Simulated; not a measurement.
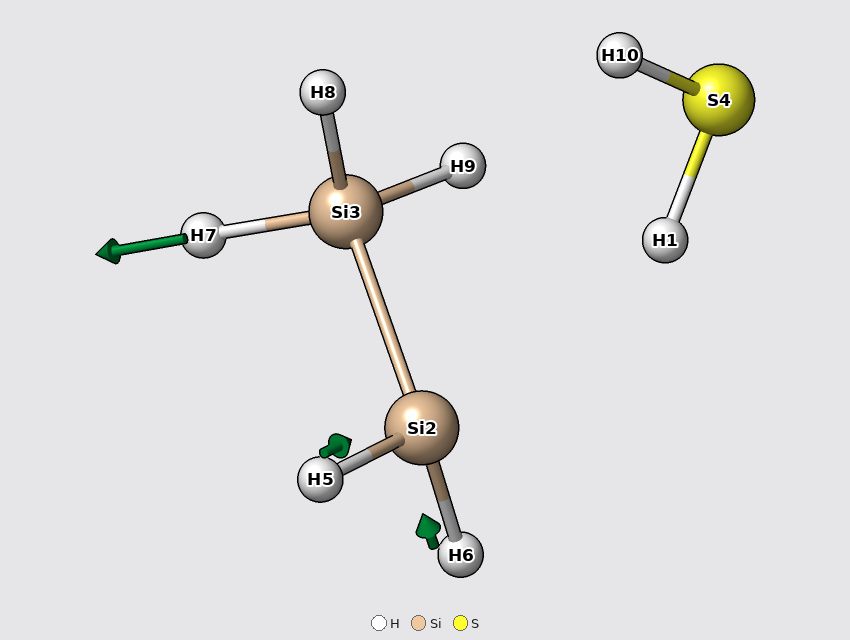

The arrows show one normal mode. The species is neutral and a spin doublet. Harmonic vibrations computed with UKS PBE0-D4/def2-TZVP at a stationary point of the same level.

**What kind of motion is it?**

Mostly Si–H stretching.

**Estimate its harmonic wavenumber.**

2198 cm⁻¹; it is mode 18 of 24 counted from the lowest.

Timing: the PBE0-D4/def2-TZVP vibrational analysis behind this (10 atoms in its input) needed 1.7 min on 4 threads of Arm Neoverse V1. The host was shared with other jobs. The program was a development build.
